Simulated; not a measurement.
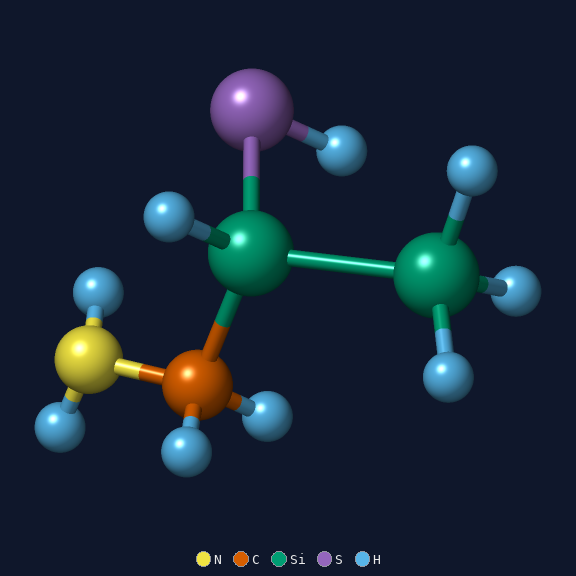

Figure made from data computed with an electronic-structure code.

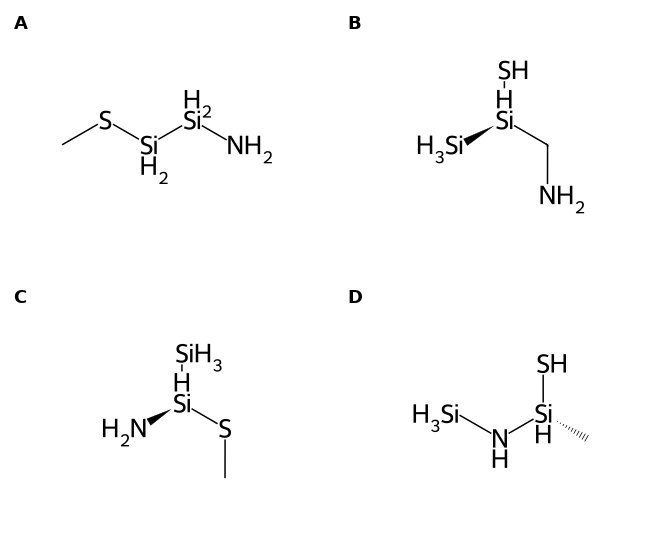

The first picture shows one of the molecules drawn in the second. Which?

B, `NC[Si@@H]([SiH3])S`.

Timing: 4 timed runs behind this took 22 to 92 s of wall time each, on 2 threads of AMD EPYC 7R13, plus one NVIDIA H100 GPU for one of the runs. Shared hosts and GPUs; development build.
